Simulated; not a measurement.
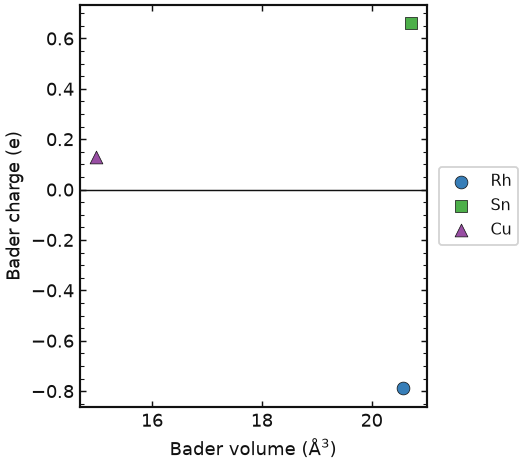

Bader charges of the atoms (positive: electrons lost), against the volumes of their basins.

System: CuSnRh (defect cell), 3 atoms in the cell.

Level of theory: DFT with r2SCAN, PAW plane waves, no spin polarisation, 5×5×5 k mesh, 500 eV cutoff.

**Which way does charge flow, and how much?**

The Bader charges are Sn +0.66 e, Cu +0.13 e and Rh −0.79 e. Summed over the cell, Sn gives up most (0.7 e) and Rh takes most (0.8 e).

**Which atoms take the most room?**

Sn has the largest basins, 20.7 Å³ on average, and Cu the smallest, 15.0 Å³.

The atoms aren't at rest in this cell (largest force 3.0 eV/Å), so the relaxed material can differ.

The run behind this (3 atoms in its input) needed 33 s on 2 threads (processor not recorded). The program was a development build.
